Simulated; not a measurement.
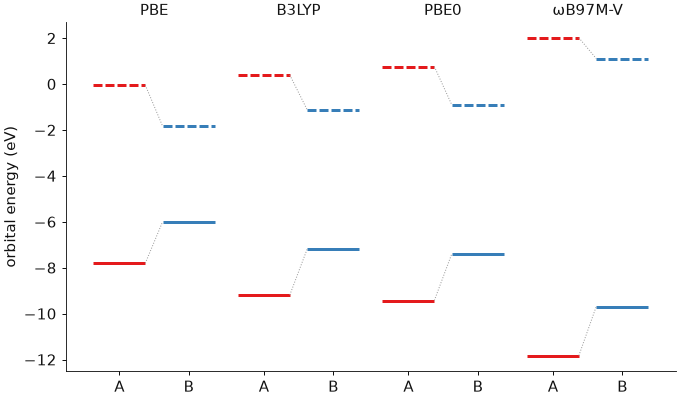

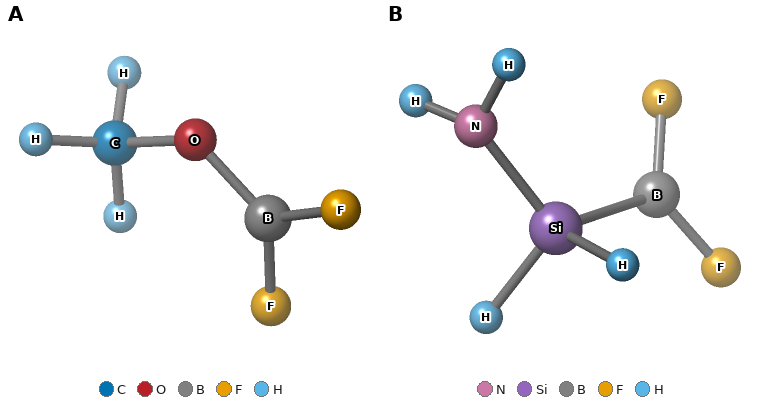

One change: A, CH₃BF₂O (SMILES COB(F)F), becomes B, BSiNH₄F₂ (SMILES N[SiH2]B(F)F). CH₃O (bound through O) on B is replaced by SiNH₄ (bound through Si). HOMO (solid) and LUMO (dashed) computed in def2-TZVPP at PBE0-D4/def2-TZVP geometries, both minima by their frequencies, gas phase. Empty levels above zero depend strongly on the basis.

### What does the change do to HOMO and LUMO?

PBE: the HOMO rises by 1.81 eV, the LUMO falls by 1.79 eV, and the separation goes from 7.76 to 4.16 eV. B3LYP: the HOMO rises by 2.00 eV, the LUMO falls by 1.51 eV, and the separation goes from 9.58 to 6.07 eV. PBE0: the HOMO rises by 2.02 eV, the LUMO falls by 1.66 eV, and the separation goes from 10.19 to 6.51 eV. ωB97M-V: the HOMO rises by 2.14 eV, the LUMO falls by 0.90 eV, and the separation goes from 13.84 to 10.80 eV.

### Do the functionals agree on the effect?

They agree on the direction for both levels; the HOMO shift lies between 1.81 and 2.14 eV and the LUMO shift between −1.79 and −0.90 eV, while the separations themselves differ by up to 6.6 eV between functionals.

Known limits of this run: one conformer of each flexible molecule.
